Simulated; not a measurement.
Run report: SiNH$_{6}$, molecular dynamics (part 1 of 2)

The run: molecular dynamics of SiNH$_{6}$, multiplicity 2. Method and program: UKS PBE-D4/def2-SVP.

One setting was made poor on purpose. It belongs to a series of runs on one base structure; here: an input spoilt on purpose. Figures and captions count atoms from 1; the log counts them from 0 in places.

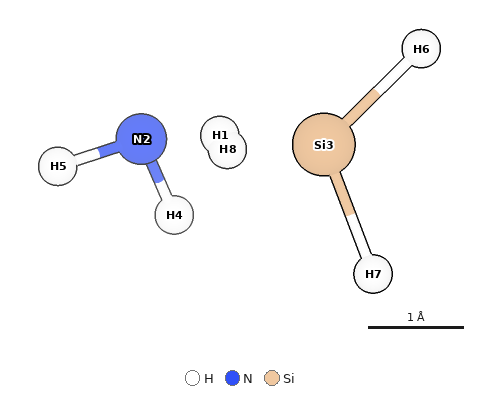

**Figure 1.** The starting structure (ball-and-stick view, seen at a tilt; atoms are numbered from 1 in the order of the input). Bond lengths as drawn: H–H 0.18 Å, H–N 1.02 Å and H–Si 1.45 to 1.46 Å.

### Input
```yaml
crystal:
  periodic: [false, false, false]
  atoms:
    - { symbol: H, position_ang: [-0.4353, -0.1794, -0.3269] }
    - { symbol: "N", position_ang: [-0.9963, -0.6603, -1.4428] }
    - { symbol: Si, position_ang: [0.4986, 0.4705, 1.1606] }
    - { symbol: H, position_ang: [-0.7414, 0.038, -2.1357] }
    - { symbol: H, position_ang: [-0.4317, -1.4831, -1.6365] }
    - { symbol: H, position_ang: [-0.4923, 1.1449, 1.9802] }
    - { symbol: H, position_ang: [1.5057, 1.3682, 0.6086] }
    - { symbol: H, position_ang: [-0.2853, -0.0794, -0.3269] }
magnetization:
  spin_polarized: true
  initial_magnetization: 1
basis:
  gaussian: { orbitals: def2-SVP }
hamiltonian:
  xc: pbe
  dispersion: d4
md:
  timestep: 0.5
  n_steps: 25
  ensemble: nve
  temperature: 100.0
  initial_velocities: maxwell_boltzmann
  seed: 841548
```

Command:
```bash
dft run input.yaml --threads 1 --pin off --max-ram 2048MiB --backend cpu --events-out ev --progress --plain --runs-dir out
```

### Log
```
Engine: dft, x86_64-unknown-linux-gnu
Functional definition: PBE
  parameter kappa = 0.804
  parameter beta = 0.06672455060314922
  exchange = pbe_x(kappa = kappa, mu = beta*pi^2/3)
  correlation = pbe_c(beta = beta)
716 factors; their error is unknown
mean field evaluation 1: about -9391.1827 eV, gradient 5.3e1 eV
mean field evaluation 2: about -9261.7739 eV, gradient 1.1e2 eV
mean field evaluation 4: about -9395.2641 eV, gradient 3.6e1 eV
mean field evaluation 8: about -9406.4012 eV, gradient 1.7e-1 eV
mean field evaluation 16: about -9406.3710 eV, gradient 5.5e-3 eV
mean field -9406.37099115 eV, -345.6777580576 hartree, gradient 3.2e-5 eV, S^2 0.760852; 3 other end points of the search recorded, 0 dependent functions left out
the calculation of the forces begins
reference -9406.37102322 eV, -345.6777592362 hartree; 14, 13 occupied and 48, 49 virtual orbitals, 716 factors
md step     0: t =     0.00 fs  T =   100.0 K  F+E_penalty+E_count = -9406.46608402 eV  E_kin = 0.077556 eV  conserved = -9406.38852802 eV  (62 SCF iters)
these checks for a lower state are left out or cut short: starts, cluster_reference, orbital_swaps, neighbouring_geometries, increment
716 factors; their error is unknown
mean field evaluation 32: about -9441.5836 eV, gradient 3.8e1 eV
mean field -9451.58682253 eV, -347.3394092123 hartree, gradient 3.0e-5 eV, S^2 0.752584; 0 other end points of the search recorded, 0 dependent functions left out
[... from here on the field's lines of each further geometry are left out, up to the last ...]
md step     1: t =     0.50 fs  T = 128027.2 K  F+E_penalty+E_count = -9451.68035005 eV  E_kin = 99.292787 eV  conserved = -9352.38756350 eV  (40 SCF iters)
md step     2: t =     1.00 fs  T = 127717.4 K  F+E_penalty+E_count = -9451.20168478 eV  E_kin = 99.052516 eV  conserved = -9352.14916830 eV  (38 SCF iters, 9 dispersion substeps)
md step     3: t =     1.50 fs  T = 125313.0 K  F+E_penalty+E_count = -9449.24215015 eV  E_kin = 97.187720 eV  conserved = -9352.05442985 eV  (45 SCF iters, 9 dispersion substeps)
md step     4: t =     2.00 fs  T = 122795.9 K  F+E_penalty+E_count = -9447.21137564 eV  E_kin = 95.235564 eV  conserved = -9351.97581139 eV  (55 SCF iters, 9 dispersion substeps)
md step     5: t =     2.50 fs  T = 121555.3 K  F+E_penalty+E_count = -9446.35106910 eV  E_kin = 94.273423 eV  conserved = -9352.07764602 eV  (55 SCF iters, 9 dispersion substeps)
md step     6: t =     3.00 fs  T = 121185.6 K  F+E_penalty+E_count = -9446.11431506 eV  E_kin = 93.986713 eV  conserved = -9352.12760175 eV  (47 SCF iters, 9 dispersion substeps)
md step     7: t =     3.50 fs  T = 120869.5 K  F+E_penalty+E_count = -9445.85314920 eV  E_kin = 93.741526 eV  conserved = -9352.11162301 eV  (41 SCF iters, 9 dispersion substeps)
md step     8: t =     4.00 fs  T = 120631.8 K  F+E_penalty+E_count = -9445.67018798 eV  E_kin = 93.557164 eV  conserved = -9352.11302429 eV  (34 SCF iters, 9 dispersion substeps)
md step     9: t =     4.50 fs  T = 120483.8 K  F+E_penalty+E_count = -9445.55973969 eV  E_kin = 93.442445 eV  conserved = -9352.11729461 eV  (32 SCF iters, 9 dispersion substeps)
md step    10: t =     5.00 fs  T = 120381.9 K  F+E_penalty+E_count = -9445.48304157 eV  E_kin = 93.363387 eV  conserved = -9352.11965471 eV  (39 SCF iters, 9 dispersion substeps)
md step    11: t =     5.50 fs  T = 120297.1 K  F+E_penalty+E_count = -9445.41763272 eV  E_kin = 93.297630 eV  conserved = -9352.12000296 eV  (37 SCF iters, 9 dispersion substeps)
md step    12: t =     6.00 fs  T = 120225.6 K  F+E_penalty+E_count = -9445.36184105 eV  E_kin = 93.242193 eV  conserved = -9352.11964785 eV  (35 SCF iters, 9 dispersion substeps)
md step    13: t =     6.50 fs  T = 120172.5 K  F+E_penalty+E_count = -9445.32018473 eV  E_kin = 93.201003 eV  conserved = -9352.11918143 eV  (61 SCF iters, 9 dispersion substeps)
md step    14: t =     7.00 fs  T = 120141.8 K  F+E_penalty+E_count = -9445.29603651 eV  E_kin = 93.177163 eV  conserved = -9352.11887374 eV  (46 SCF iters, 9 dispersion substeps)
md step    15: t =     7.50 fs  T = 120134.5 K  F+E_penalty+E_count = -9445.29033432 eV  E_kin = 93.171518 eV  conserved = -9352.11881617 eV  (43 SCF iters, 9 dispersion substeps)
md step    16: t =     8.00 fs  T = 120149.0 K  F+E_penalty+E_count = -9445.30171150 eV  E_kin = 93.182734 eV  conserved = -9352.11897765 eV  (41 SCF iters, 9 dispersion substeps)
md step    17: t =     8.50 fs  T = 120181.4 K  F+E_penalty+E_count = -9445.32707917 eV  E_kin = 93.207858 eV  conserved = -9352.11922095 eV  (41 SCF iters, 9 dispersion substeps)
md step    18: t =     9.00 fs  T = 120226.9 K  F+E_penalty+E_count = -9445.36262799 eV  E_kin = 93.243177 eV  conserved = -9352.11945127 eV  (36 SCF iters, 9 dispersion substeps)
md step    19: t =     9.50 fs  T = 120281.1 K  F+E_penalty+E_count = -9445.40480925 eV  E_kin = 93.285198 eV  conserved = -9352.11961153 eV  (36 SCF iters, 9 dispersion substeps)
md step    20: t =    10.00 fs  T = 120340.8 K  F+E_penalty+E_count = -9445.45115088 eV  E_kin = 93.331472 eV  conserved = -9352.11967915 eV  (35 SCF iters, 9 dispersion substeps)
md step    21: t =    10.50 fs  T = 120404.5 K  F+E_penalty+E_count = -9445.50063758 eV  E_kin = 93.380951 eV  conserved = -9352.11968631 eV  (35 SCF iters, 9 dispersion substeps)
md step    22: t =    11.00 fs  T = 120472.4 K  F+E_penalty+E_count = -9445.55325955 eV  E_kin = 93.433543 eV  conserved = -9352.11971693 eV  (34 SCF iters, 9 dispersion substeps)
md step    23: t =    11.50 fs  T = 120543.6 K  F+E_penalty+E_count = -9445.60869398 eV  E_kin = 93.488824 eV  conserved = -9352.11986955 eV  (34 SCF iters, 9 dispersion substeps)
md step    24: t =    12.00 fs  T = 120615.4 K  F+E_penalty+E_count = -9445.66470776 eV  E_kin = 93.544508 eV  conserved = -9352.12019945 eV  (33 SCF iters, 9 dispersion substeps)
the calculation of the forces begins
reference -9445.65404496 eV, -347.1213836581 hartree; 14, 13 occupied and 48, 49 virtual orbitals, 716 factors
716 factors; their error is unknown
mean field evaluation 256: about -9436.3571 eV, gradient 4.2e1 eV
mean field evaluation 288: about -9445.6532 eV, gradient 1.8e-1 eV
mean field -9445.65396443 eV, -347.1213806986 hartree, gradient 9.3e-6 eV, S^2 1.839149; 5 other end points of the search recorded, 0 dependent functions left out
the calculation of the forces begins
reference -9445.65404496 eV, -347.1213836581 hartree; 14, 13 occupied and 48, 49 virtual orbitals, 716 factors
md step    25: t =    12.50 fs  T = 120681.4 K  F+E_penalty+E_count = -9445.71632682 eV  E_kin = 93.595645 eV  conserved = -9352.12068198 eV  (163 SCF iters, 9 dispersion substeps)
```

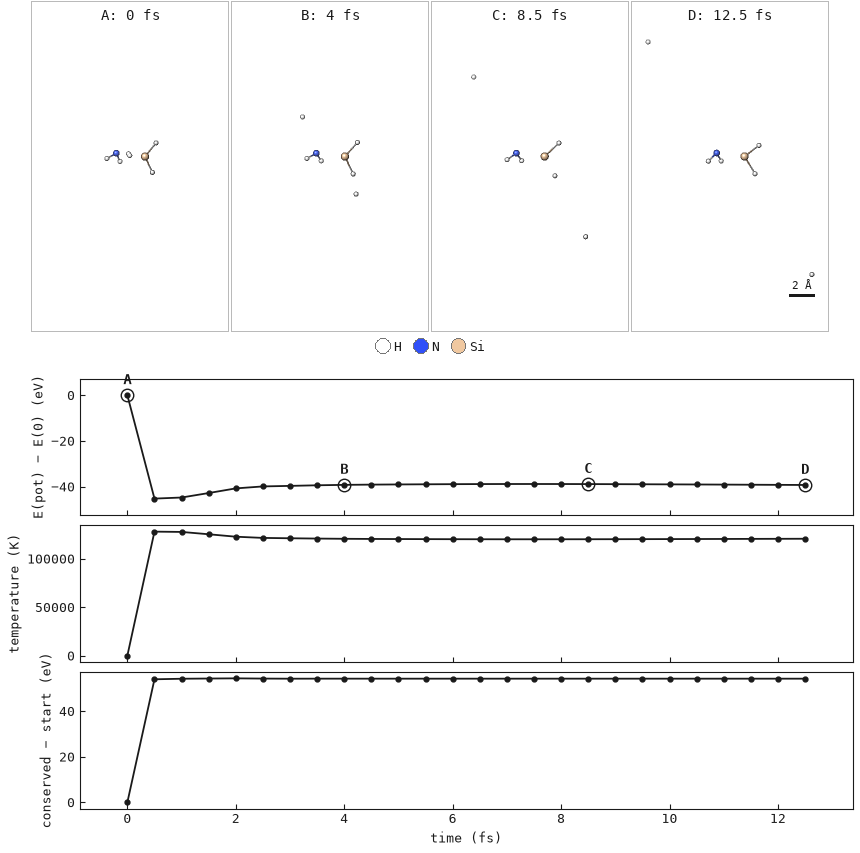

**Figure 2.** Frames of the molecular dynamics (ball-and-stick, seen at a tilt) above the curves, on which the letters mark them. The trajectory kept here has 26 frames over 12.5 fs. The temperature starts at 100 K, ranges from 100 to 128027 K and averages 120334 K over the second half. The potential energy ends 39.250 eV below its first value. The conserved quantity stays within 54 eV. After an unweighted best fit of the last frame on the first, the root-mean-square displacement is 5.92 Å, and H8 has moved furthest (11.88 Å).

```
Total energy: -9445.71640735 eV, -347.1236754335 hartree
Atom 0 at   -10.201747    -6.535310    -1.213723 Å, force     0.000014     0.000004    -0.000000 eV/Å
Atom 1 at    -1.006130    -0.689431    -1.342001 Å, force     0.300893     0.061480     1.003518 eV/Å
Atom 2 at     0.493546     0.436972     1.138030 Å, force     0.279154     0.921295    -0.886826 eV/Å
Atom 3 at    -0.808682     0.079050    -1.991247 Å, force    -0.110205     1.010968    -0.409036 eV/Å
Atom 4 at    -0.273464    -1.313289    -1.722700 Å, force     0.269468    -0.680607     0.195785 eV/Å
Atom 5 at    -0.464536     1.490725     1.790308 Å, force     0.170771    -0.358799    -0.159085 eV/Å
Atom 6 at     1.632713     1.578492     0.718234 Å, force    -0.910090    -0.954331     0.255645 eV/Å
Atom 7 at     9.512833     6.848494    -0.189902 Å, force    -0.000005    -0.000009    -0.000000 eV/Å
Dipole moment:     0.259511     0.068017    -0.133523 e Å
```

### Trajectory as extended XYZ (Å, eV, eV/Å), 26 frames, from step=0 to step=25
```
8
Properties=species:S:1:pos:R:3:forces:R:3 step=0 time_fs=0.0 energy=-9406.46608 temperature=100.0
H    -0.4353   -0.1794   -0.3269  -340.5046 -226.4290   1.1317
N    -0.9963   -0.6603   -1.4428   -2.9824  -1.0475  -2.0104
Si    0.4986    0.4705    1.1606    0.5937  -1.7310   0.6101
H    -0.7414    0.0380   -2.1357    0.3716   0.5775  -0.4812
H    -0.4317   -1.4831   -1.6365    0.8477  -0.4671   0.0201
H    -0.4923    1.1449    1.9802   -0.7457   0.9729   0.4879
H     1.5057    1.3682    0.6086    0.5325   1.0414  -0.3610
H    -0.2853   -0.0794   -0.3269  341.8872 227.0828   0.6028
8
Properties=species:S:1:pos:R:3:forces:R:3 step=1 time_fs=0.5 energy=-9451.68035 temperature=128027.2
H    -0.8379   -0.4469   -0.3241   -1.2410  -0.4939  -4.1243
N    -0.9953   -0.6607   -1.4429   -1.2351  -1.0518   2.1173
Si    0.4984    0.4700    1.1601    0.8957  -0.3974  -0.3225
H    -0.7474    0.0428   -2.1278    0.0338   0.8105   0.1613
H    -0.4314   -1.4824   -1.6320    0.3689  -0.4639  -0.1308
H    -0.4955    1.1504    1.9817   -0.6196   0.5664   0.5219
H     1.5070    1.3664    0.6062    1.0588   1.0294   0.4689
H     0.1164    0.1994   -0.3251    0.7385   0.0007   1.3083
8
Properties=species:S:1:pos:R:3:forces:R:3 step=2 time_fs=1.0 energy=-9451.20168 temperature=127717.4
H    -1.2435   -0.7156   -0.3311    0.8349   1.3111  -4.1412
N    -0.9946   -0.6613   -1.4427   -1.5838  -2.4661   2.4809
Si    0.4983    0.4694    1.1596    1.1210  -0.3278   0.0021
H    -0.7533    0.0496   -2.1196   -0.2651   1.0474   0.7720
H    -0.4301   -1.4829   -1.6278    0.2330  -0.3239  -0.0867
H    -0.5002    1.1572    1.9845   -0.5919   0.4574   0.2385
H     1.5108    1.3671    0.6050    1.5160   1.4761   1.2482
H     0.5198    0.4783   -0.3202   -1.2640  -1.1741  -0.5137
8
Properties=species:S:1:pos:R:3:forces:R:3 step=3 time_fs=1.5 energy=-9449.24215 temperature=125313.0
H    -1.6470   -0.9812   -0.3481    2.5430   2.4516  -4.8260
N    -0.9941   -0.6624   -1.4421   -2.2922  -3.3156   3.7806
Si    0.4983    0.4688    1.1590    0.4447  -2.1199  -0.2163
H    -0.7598    0.0589   -2.1095   -0.8918   1.0706   0.5333
H    -0.4284   -1.4841   -1.6239    0.2623  -0.2264   0.0663
H    -0.5064    1.1651    1.9878   -0.3409   0.9415  -0.0442
H     1.5183    1.3713    0.6068    1.4839   2.3481   1.1294
H     0.9202    0.7543   -0.3165   -1.2091  -1.1499  -0.4232
8
Properties=species:S:1:pos:R:3:forces:R:3 step=4 time_fs=2.0 energy=-9447.21138 temperature=122795.9
H    -2.0445   -1.2408   -0.3766    2.8323   2.3976  -3.6127
N    -0.9940   -0.6640   -1.4408   -1.5861  -2.6010   3.9807
Si    0.4983    0.4681    1.1585   -0.2507  -4.7001   0.9550
H    -0.7685    0.0708   -2.0982   -1.2834   0.9133  -0.2613
H    -0.4260   -1.4859   -1.6197    0.1628  -0.3468   0.1479
H    -0.5133    1.1753    1.9911   -0.7425   1.7557  -0.4534
H     1.5293    1.3811    0.6112    1.6543   1.9131  -0.6746
H     1.3177    1.0276   -0.3139   -0.7868   0.6682  -0.0815
8
Properties=species:S:1:pos:R:3:forces:R:3 step=5 time_fs=2.5 energy=-9446.35107 temperature=121555.3
H    -2.4352   -1.4948   -0.4138    0.6832   0.5826  -0.9098
N    -0.9941   -0.6660   -1.4388   -0.4662   0.1244   3.2279
Si    0.4983    0.4669    1.1580   -1.3744  -4.2768   0.7493
H    -0.7802    0.0848   -2.0874   -0.2111   0.3455  -1.0702
H    -0.4232   -1.4885   -1.6153    0.4837  -0.4214  -0.3757
H    -0.5220    1.1897    1.9932   -0.7044   1.2855  -0.3551
H     1.5443    1.3955    0.6141    2.2572   1.5141  -1.5176
H     1.7133    1.3024   -0.3114   -0.6679   0.8460   0.2511
8
Properties=species:S:1:pos:R:3:forces:R:3 step=6 time_fs=3.0 energy=-9446.11432 temperature=121185.6
H    -2.8242   -1.7473   -0.4532    0.1798   0.1388  -0.2016
N    -0.9944   -0.6681   -1.4363   -0.7903   0.5535   2.4252
Si    0.4982    0.4654    1.1576   -1.5495  -2.7971   0.1073
H    -0.7924    0.0997   -2.0792    0.4292   0.0564  -0.7783
H    -0.4192   -1.4921   -1.6117    0.6583  -0.2014  -0.4935
H    -0.5324    1.2072    1.9945   -0.3670   0.6687  -0.2335
H     1.5646    1.4135    0.6133    2.3654   1.2690  -1.6424
H     2.1073    1.5793   -0.3083   -0.9260   0.3122   0.8168
```

The PBE-D4/def2-SVP dynamics run behind this (8 atoms in its input) needed 59 s (wall time) on one thread of Intel Xeon Platinum 8488C (Sapphire Rapids). The host was shared, so the time is rough. The program was a development build.
